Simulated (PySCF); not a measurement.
**CH₂ClF₃Si: geometry relaxation**

- system: CH₂ClF₃Si
- method: PBE0-D3(BJ)/def2-SVP geometry optimisation, gas phase (PySCF 2.14.0)

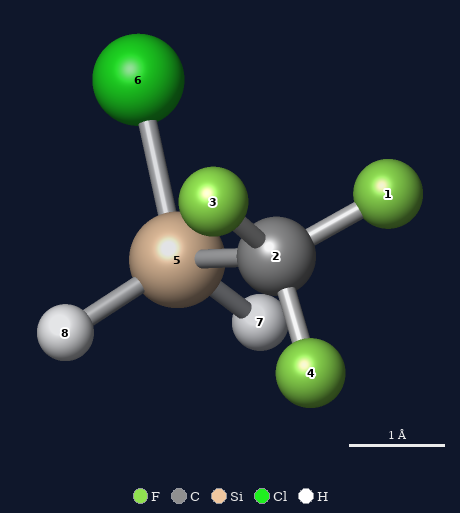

Fig. 1: The input geometry (ball-and-stick view, seen at a tilt; atoms are numbered from 1 in the order of the input).

**Input**
```
{"job": {"xc": "PBE0", "basis": "def2-SVP", "d3": "d3bj", "grid": 1, "shake": 0.01, "kind": "geom"}, "charge": 0, "multiplicity": 1}
F      1.568000     0.129120    -1.101210
C      0.934580    -0.019300     0.083610
F      1.352380     0.987710     0.864540
F      1.489130    -1.143030     0.604850
Si    -1.012470    -0.098650    -0.062400
Cl    -1.592100     1.640780    -0.839680
H     -1.246680    -1.237120    -0.918570
H     -1.437720    -0.278640     1.316390
```

The first line tells a small driver script what to run in PySCF; the rest is the geometry in Å.

Command:
```bash
OMP_NUM_THREADS=1 python <driver script> task.json out
```

**The program's output**
```
step   0  E = -1087.48001530  max force = 0.033832
step   1  E = -1087.48428099  max force = 0.016275
step   2  E = -1087.48529997  max force = 0.005042
step   3  E = -1087.48570131  max force = 0.002765
step   4  E = -1087.48578215  max force = 0.001355
step   5  E = -1087.48578973  max force = 0.000401
optimisation converged
```

**Trajectory as extended XYZ (Å, eV, eV/Å), 6 frames, from step=0 to step=5**
```
8
Properties=species:S:1:pos:R:3:forces:R:3 step=0 energy=-29591.83849
F     1.5680    0.1291   -1.1012   -0.6161   0.2132   0.0547
C     0.9346   -0.0193    0.0836    1.3785  -0.3032  -0.1784
F     1.3524    0.9877    0.8645   -0.3404   0.0726  -0.0175
F     1.4891   -1.1430    0.6048   -0.7889   0.1544   0.0831
Si   -1.0125   -0.0987   -0.0624    1.7397  -0.5730   0.5951
Cl   -1.5921    1.6408   -0.8397   -0.5356   1.0751  -0.5113
H    -1.2467   -1.2371   -0.9186   -0.4036  -0.5813  -0.5246
H    -1.4377   -0.2786    1.3164   -0.4336  -0.0578   0.4989
8
Properties=species:S:1:pos:R:3:forces:R:3 step=1 energy=-29591.95456
F     1.2963    0.0416   -1.3384    0.2974   0.0234  -0.0980
C     0.9909   -0.1013   -0.0445   -0.8369  -0.0341  -0.1774
F     1.7250    0.7479    0.6563    0.2296   0.0992   0.1593
F     1.3127   -1.3517    0.3165    0.3636  -0.1373   0.1142
Si   -0.9266    0.0290    0.1464   -0.0821   0.1010  -0.3446
Cl   -1.5789    1.8402   -0.5983    0.0716  -0.1025   0.1472
H    -1.4139   -1.0618   -0.7409   -0.0795   0.0332   0.1076
H    -1.3443   -0.1393    1.5560    0.0363   0.0171   0.0917
8
Properties=species:S:1:pos:R:3:forces:R:3 step=2 energy=-29591.98229
F     1.3429    0.0398   -1.3403   -0.0409  -0.0391  -0.0176
C     0.9812   -0.1098   -0.0585    0.0878  -0.1591  -0.1582
F     1.7010    0.7480    0.6560   -0.0628   0.2593   0.1917
F     1.3556   -1.3442    0.3238   -0.0708  -0.0620  -0.0310
Si   -0.9403    0.0210    0.1272   -0.0075   0.0685  -0.1036
Cl   -1.5778    1.8503   -0.5715    0.0718  -0.0777   0.0722
H    -1.4785   -1.0615   -0.7352   -0.0344   0.0100   0.0307
H    -1.3230   -0.1391    1.5517    0.0569   0.0003   0.0157
8
Properties=species:S:1:pos:R:3:forces:R:3 step=3 energy=-29591.99321
F     1.3606    0.0362   -1.3471   -0.0197  -0.0235   0.1227
C     0.9766   -0.1161   -0.0711    0.1422  -0.1289  -0.1093
F     1.6564    0.7667    0.6639   -0.0773   0.0444  -0.0005
F     1.3658   -1.3445    0.3234   -0.0641   0.1064  -0.0615
Si   -0.9408    0.0114    0.1121   -0.0055   0.0350   0.0772
Cl   -1.5546    1.8580   -0.5456    0.0214  -0.0184   0.0020
H    -1.5213   -1.0613   -0.7316   -0.0187   0.0014  -0.0173
H    -1.2815   -0.1459    1.5490    0.0217  -0.0164  -0.0131
8
Properties=species:S:1:pos:R:3:forces:R:3 step=4 energy=-29591.99541
F     1.3699    0.0363   -1.3503   -0.0123  -0.0004   0.0420
C     0.9741   -0.1192   -0.0811    0.0575  -0.0584  -0.0697
F     1.6295    0.7781    0.6610   -0.0109   0.0105   0.0044
F     1.3729   -1.3407    0.3169   -0.0171   0.0484  -0.0085
Si   -0.9412    0.0054    0.1111   -0.0002  -0.0051   0.0672
Cl   -1.5418    1.8604   -0.5278   -0.0098   0.0163  -0.0148
H    -1.5451   -1.0579   -0.7290   -0.0074   0.0054  -0.0153
H    -1.2571   -0.1578    1.5524    0.0003  -0.0166  -0.0054
8
Properties=species:S:1:pos:R:3:forces:R:3 step=5 energy=-29591.99562
F     1.3695    0.0393   -1.3550   -0.0037   0.0011   0.0109
C     0.9747   -0.1190   -0.0872   -0.0128  -0.0105  -0.0196
F     1.6231    0.7831    0.6563    0.0140   0.0084   0.0004
F     1.3787   -1.3370    0.3116    0.0062   0.0057  -0.0022
Si   -0.9409    0.0025    0.1152    0.0081  -0.0141   0.0206
Cl   -1.5431    1.8595   -0.5172   -0.0102   0.0150  -0.0044
H    -1.5522   -1.0551   -0.7276   -0.0012   0.0040  -0.0058
H    -1.2486   -0.1688    1.5571   -0.0005  -0.0096  -0.0001
```

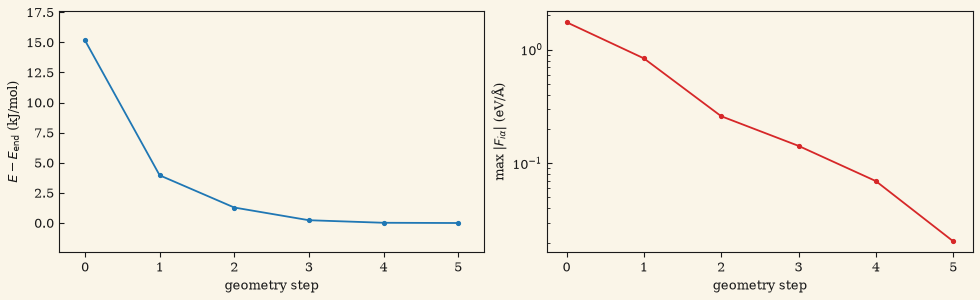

Fig. 2: Progress of the relaxation, step by step (steps are counted from 0).

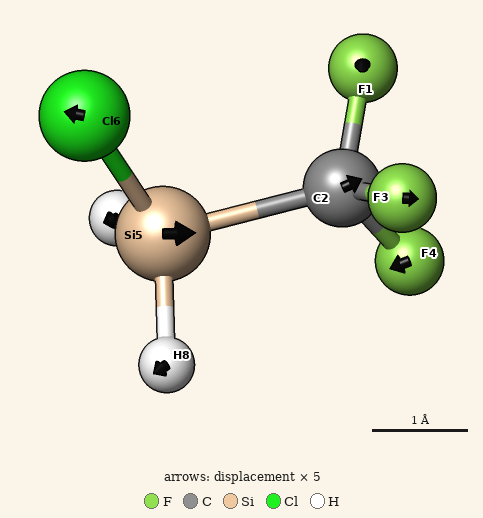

Fig. 3: The starting structure with the displacements as black arrows, magnified 5 times (ball-and-stick view, seen at a tilt). The two geometries are laid on each other by the best rigid fit. The atom that moves furthest after the best rigid fit is Si5 (0.073 Å). By element the largest moves are Si 0.073 Å, C 0.047 Å, F 0.047 Å, Cl 0.045 Å, H 0.038 Å. Among the contacts that change: Si5–Cl6 1.991 → 2.052 Å, Si5–H7 1.444 → 1.484 Å, Si5–H8 1.454 → 1.484 Å, C2–Si5 1.954 → 1.930 Å. Among the angles that change: F4–C2–Si5 113.7° → 108.9°, C2–Si5–H8 103.0° → 107.5°, C2–Si5–H7 103.8° → 107.7°. The energy falls by 15.2 kJ/mol in 5 geometry steps. The largest force component goes from 1.7 to 0.021 eV/Å. (Atoms are counted from 1 in the order of the input.)

**Results in brief**

```tsv
quantity	value
outcome	converged
total energy	−1087.485790 hartree
dipole moment	1.75 D
point group	Cs
hardware	1 CPU thread, shared host
wall time	22 s
peak memory	0.42 GiB
```

Hardware: one thread of Arm Neoverse V1. The machine was shared with other jobs.
